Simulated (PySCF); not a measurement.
# C₅H₁₀O₂Si (SMILES C=CCCC(=O)O[SiH3]): what the fields show

The calculation's input:

```
{"job": {"kind": "uv", "xc": "CAM-B3LYP", "basis": "def2-SVPD", "nstates": 8, "ntriplets": 3}, "charge": 0, "multiplicity": 1}
C     -1.538391     1.449007    -0.787789
C     -1.613553     0.576280     0.198571
C     -1.615212    -0.908238     0.011851
C     -0.381615    -1.550388     0.674421
C      0.853226    -0.988414     0.015748
O      1.350276    -1.423224    -0.988881
O      1.328181     0.082149     0.635266
Si     2.580881     0.985390     0.020570
H     -1.529661     2.511069    -0.612023
H     -1.487092     1.134273    -1.817546
H     -1.657499     0.913097     1.226147
H     -2.511682    -1.336216     0.468824
H     -1.616834    -1.152374    -1.051894
H     -0.406578    -2.630316     0.526717
H     -0.363405    -1.315851     1.738871
H      2.602057     2.016730     1.047830
H      2.209489     1.473708    -1.301028
H      3.788655     0.169635    -0.017314
```

Run with:

```sh
OMP_NUM_THREADS=1 python probes_run.py task.json out
```

Geometry: GFN2-xTB.

These are results of PySCF, CAM-B3LYP/def2-SVPD, SCF density, gas phase, not measurements.

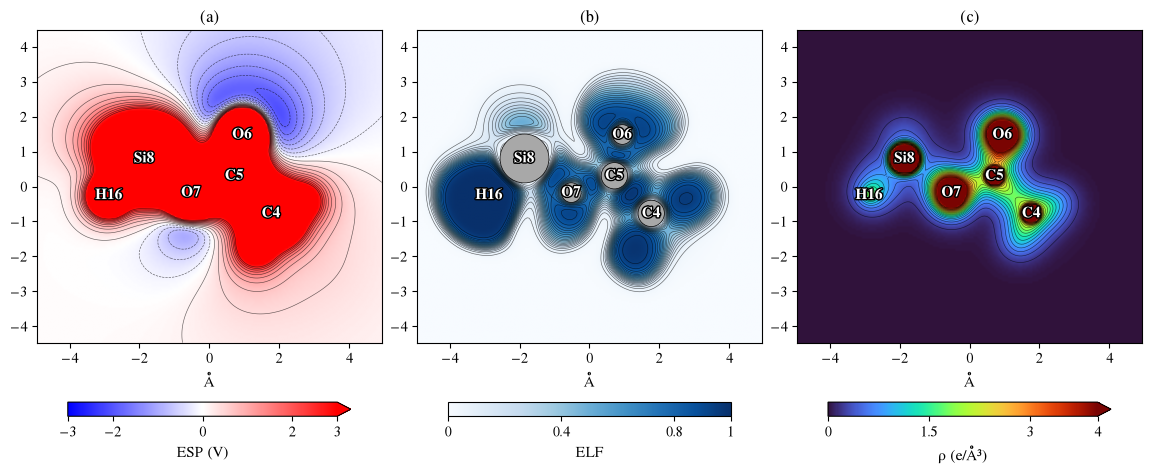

Figure 1. (a) molecular electrostatic potential; (b) ELF; (c) total electron density on the plane of atoms O6, C5 and O7. Grey discs cover the atomic cores in the ELF map.

> Describe what can be read from this map.

Atoms in the plane: C, O, Si and H.
C–O (1.20 Å): ρ at the midpoint is about 3.4 e/Å³; the ELF peaks at about 0.85 between the atoms; a multiple bond.
Si–O (1.66 Å): ρ at the midpoint is about 1.1 e/Å³; the ELF peaks at about 0.90 between the atoms; a shared but strongly polarised pair.
C–O (1.32 Å): the density is about 2.5 e/Å³ at the midpoint; the ELF peaks at about 0.90 between the atoms; a polar covalent bond.
C–C (1.51 Å): ρ is about 1.8 e/Å³ halfway; the ELF peaks at about 1 between the atoms: localised, covalent bonding.
Si–H (1.46 Å): ρ is about 0.82 e/Å³ halfway; the ELF climbs to about 1 towards the hydrogen, as it does in any bond to H.
The ELF also peaks beside O7 and O6, away from the bonds: lone-pair regions.
In this plane, outside the dense part of the molecule, the potential is most negative (−2.1 V) near O6.

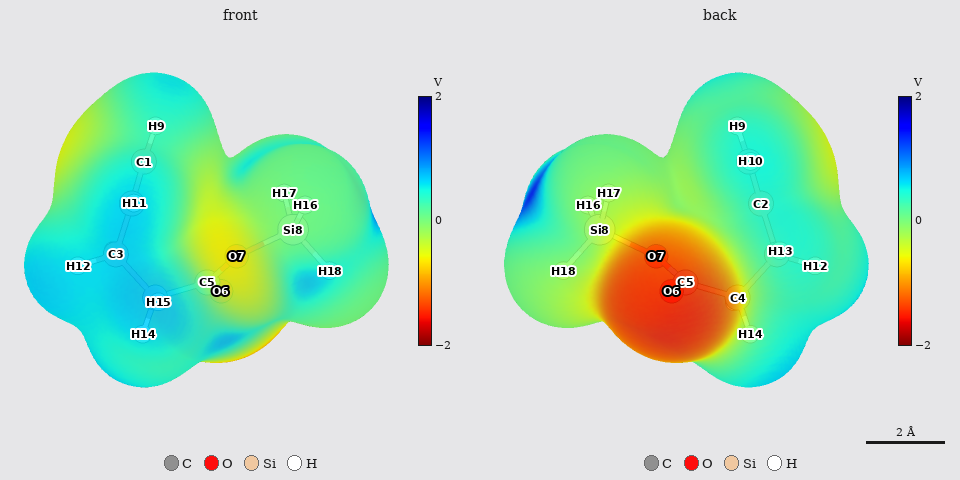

Figure 2. The molecular electrostatic potential painted on the density surface at 0.001 e/bohr³, seen from the front and from behind; red is negative and blue positive.

> Which sites attract a positive test charge, and which a negative one?

A positive charge is drawn to the negative regions and a negative charge to the positive ones. The most negative region (about −1.5 V) lies over O6, the most positive (about +1.2 V) over Si8. O6 is a likely acceptor of a hydrogen bond.

Timing: the TDDFT CAM-B3LYP/def2-SVPD run behind this (18 atoms in its input) needed 3.3 min of wall time on one thread of Intel Xeon at 2.5 GHz, with a peak memory of 1.2 GiB. The host was shared with other jobs.
